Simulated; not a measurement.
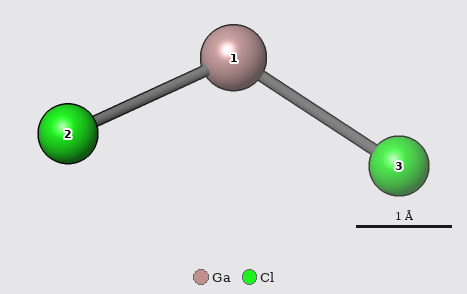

Fig. 1: The structure as given in the input (ball-and-stick view, seen at a tilt; atoms are numbered from 1 in the order of the input). Sticks mark near contacts. Bond lengths as drawn: Cl–Ga 2.11 Å.

# Geometry relaxation of GaCl₂

System: GaCl₂, multiplicity 2.
Method: wB97X-V/def2-SVP, UKS.

Figures and captions count atoms from 1; the log counts them from 0 in places.

## Input
```yaml
basis:
  gaussian:
    orbitals: def2-SVP
crystal:
  periodic: [false, false, false]
  atoms:
    - {symbol: Ga, position_ang: [0.035800, 0.016900, 0.034200]}
    - {symbol: Cl, position_ang: [0.760400, -1.952900, -0.180900]}
    - {symbol: Cl, position_ang: [-1.486800, 0.819800, -1.185700]}
magnetization:
  spin_polarized: true
  initial_magnetization: 1
hamiltonian:
  xc: {name: wB97X-V}
relax: {}
```

Machine: 1 thread of Arm Neoverse V2, 24 GiB of memory available, shared host.

Command:
```bash
dft run input.yaml --threads 1 --pin off --max-ram 3480MiB --events-out events.jsonl --progress --plain --runs-dir runs
```

## The program's output
```
The last accepted step is kept in runs//last_step.txt (removed where the run ends without a failure and the disk answers)
Functional definition: wB97X-V
  name "wB97X-V"
  parameter omega = 0.3/bohr
  parameter cx = 0.167
  parameter cx1 = 0.603
  parameter cx2 = 1.194
  parameter css0 = 0.556
  parameter css1 = -0.257
  parameter cos0 = 1.219
  parameter cos1 = -1.850
  parameter b = 6.0
  parameter c = 0.01
  exchange = spin_sum(e_x_unif_sr(omega)*poly(b97_u_x, 1 - cx, cx1, cx2)) + cx*exact_x_sr(omega) + exact_x_lr(omega)
  correlation = spin_sum(e_c_pw_same_spin*poly(b97_u_same, css0, css1))
      + integral(e_c_pw_opposite_spin*poly(b97_u_opposite, cos0, cos1)) + vv10(b, c)
674 factors; integrals over basis functions are off by at most 3.9e-4 eV
189 factors; integrals over basis functions are off by at most 2.9e-6 eV
mean field evaluation 1: about -77400.7953 eV, gradient 1.6e1 eV
mean field evaluation 2: about -77401.3824 eV, gradient 1.5e1 eV
mean field evaluation 4: about -77402.1463 eV, gradient 7.0e-1 eV
mean field evaluation 8: about -77402.1628 eV, gradient 2.0e-2 eV
mean field evaluation 16: about -77402.1628 eV, gradient 3.7e-5 eV
mean field -77402.16277294 eV, -2844.4770168354 hartree, gradient 3.7e-5 eV, S^2 0.753244; 0 other end points of the search recorded, 0 dependent functions left out
the calculation of the forces begins
reference -77402.16277223 eV, -2844.4770168093 hartree; 33, 32 occupied and 35, 36 virtual orbitals, 674 factors
relax step   1: F+E_penalty+E_count = -77402.16277294 eV  Δ(F+E_penalty+E_count) = +0.000e0 eV  max|allowed force component| = 8.296e-1 eV/Å  Δτ_max = 0.0000 Å  (32 SCF iters, accepted)
these checks for a lower state are left out or cut short: starts, cluster_reference, orbital_swaps, neighbouring_geometries, increment
674 factors; integrals over basis functions are off by at most 3.7e-4 eV
189 factors; integrals over basis functions are off by at most 2.9e-6 eV
mean field -77402.21520826 eV, -2844.4789437976 hartree, gradient 2.1e-5 eV, S^2 0.753803; 0 other end points of the search recorded, 0 dependent functions left out
the calculation of the forces begins
reference -77402.21520745 eV, -2844.4789437681 hartree; 33, 32 occupied and 35, 36 virtual orbitals, 674 factors
relax step   2: F+E_penalty+E_count = -77402.21520826 eV  Δ(F+E_penalty+E_count) = -5.244e-2 eV  max|allowed force component| = 9.410e-2 eV/Å  Δτ_max = 0.0570 Å  (35 SCF iters, accepted)
these checks for a lower state are left out or cut short: starts, cluster_reference, orbital_swaps, neighbouring_geometries, increment
674 factors; integrals over basis functions are off by at most 3.6e-4 eV
189 factors; integrals over basis functions are off by at most 2.9e-6 eV
mean field evaluation 32: about -77402.2162 eV, gradient 7.9e-5 eV
mean field -77402.21615898 eV, -2844.4789787359 hartree, gradient 7.9e-5 eV, S^2 0.753877; 0 other end points of the search recorded, 0 dependent functions left out
the calculation of the forces begins
reference -77402.21615816 eV, -2844.4789787059 hartree; 33, 32 occupied and 35, 36 virtual orbitals, 674 factors
relax step   3: F+E_penalty+E_count = -77402.21615898 eV  Δ(F+E_penalty+E_count) = -9.507e-4 eV  max|allowed force component| = 5.226e-3 eV/Å  Δτ_max = 0.0133 Å  (34 SCF iters, accepted)
```

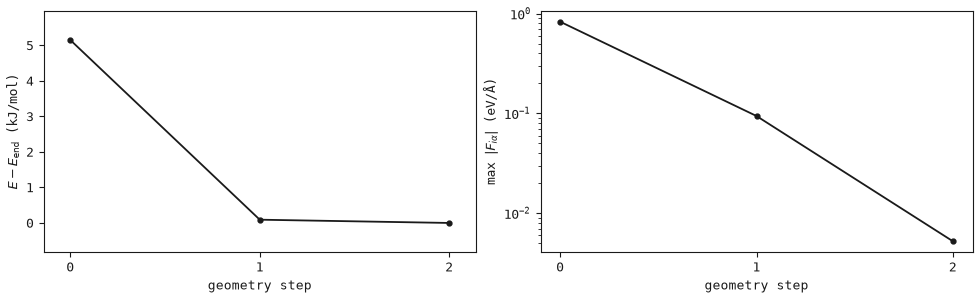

Fig. 2: Progress of the relaxation, step by step (the first geometry is step 0 here and step 1 in the log).

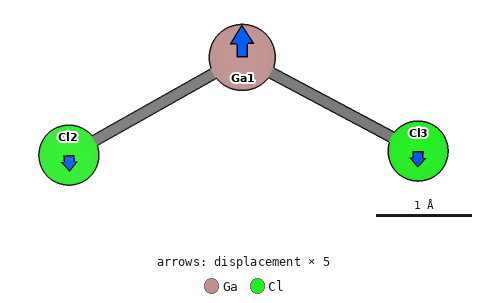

Fig. 3: The starting structure with the displacements as blue arrows, magnified 5 times (ball-and-stick view, seen at a tilt). The two geometries are laid on each other by the best rigid fit. After 2 geometry steps the energy has fallen by 5.15 kJ/mol. The largest force component goes from 0.83 to 0.0052 eV/Å. The atom that moves furthest after the best rigid fit is Ga1 (0.070 Å). By element the largest moves are Ga 0.070 Å, Cl 0.035 Å. Among the contacts that change: Ga1–Cl2 2.110 → 2.161 Å. Among the angles that change: Cl2–Ga1–Cl3 123.0° → 118.0°. (Atoms are counted from 1 in the order of the input.)

```
674 factors; integrals over basis functions are off by at most 3.6e-4 eV
189 factors; integrals over basis functions are off by at most 2.9e-6 eV
mean field -77402.21615898 eV, -2844.4789787359 hartree, gradient 7.9e-5 eV, S^2 0.753877; 1 other end points of the search recorded, 0 dependent functions left out
the calculation of the forces begins
reference -77402.21615816 eV, -2844.4789787059 hartree; 33, 32 occupied and 35, 36 virtual orbitals, 674 factors
Total energy: -77402.21615816 eV, -2844.4789787059 hartree
Atom 0 at     0.063640     0.057566     0.084241 Å, force     0.000905     0.001288     0.001609 eV/Å
Atom 1 at     0.745645    -1.972194    -0.206290 Å, force     0.003267    -0.005226     0.000862 eV/Å
Atom 2 at    -1.499885     0.798428    -1.210351 Å, force    -0.004171     0.003938    -0.002471 eV/Å
Dipole moment:     0.151255     0.221157     0.271984 e Å
```

## Trajectory as extended XYZ (Å, eV, eV/Å), 3 frames, from step=1 to step=3
```
3
Properties=species:S:1:pos:R:3:forces:R:3 step=1 energy=-77402.16277
Ga    0.0358    0.0169    0.0342    0.4103   0.5981   0.7369
Cl    0.7604   -1.9529   -0.1809    0.2251  -0.8296  -0.1759
Cl   -1.4868    0.8198   -1.1857   -0.6354   0.2315  -0.5610
3
Properties=species:S:1:pos:R:3:forces:R:3 step=2 energy=-77402.21521
Ga    0.0584    0.0499    0.0748    0.0524   0.0764   0.0941
Cl    0.7514   -1.9722   -0.2002    0.0156  -0.0897  -0.0283
Cl   -1.5004    0.8062   -1.2070   -0.0680   0.0133  -0.0658
3
Properties=species:S:1:pos:R:3:forces:R:3 step=3 energy=-77402.21616
Ga    0.0636    0.0576    0.0842    0.0009   0.0013   0.0016
Cl    0.7456   -1.9722   -0.2063    0.0033  -0.0052   0.0009
Cl   -1.4999    0.7984   -1.2104   -0.0042   0.0039  -0.0025
```

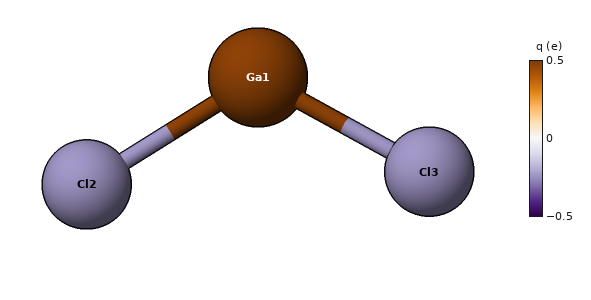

Fig. 4: Mulliken charges, as the colour of each atom (ball-and-stick view, seen at a tilt; atoms are numbered from 1 in the order of the input). By element: Ga +0.48 and Cl −0.24 e.

## Results in brief

| quantity | value |
| --- | --- |
| outcome | converged |
| total energy | −2844.478979 hartree |
| basis functions | 68 |
| largest force | 0.006 eV/Å |
| ⟨S²⟩ | 0.754 |
| SCF solution under orbital rotations | stable |
| dipole moment | 1.83 D |
| wall time | 36 s |
| peak memory | 0.28 GiB |
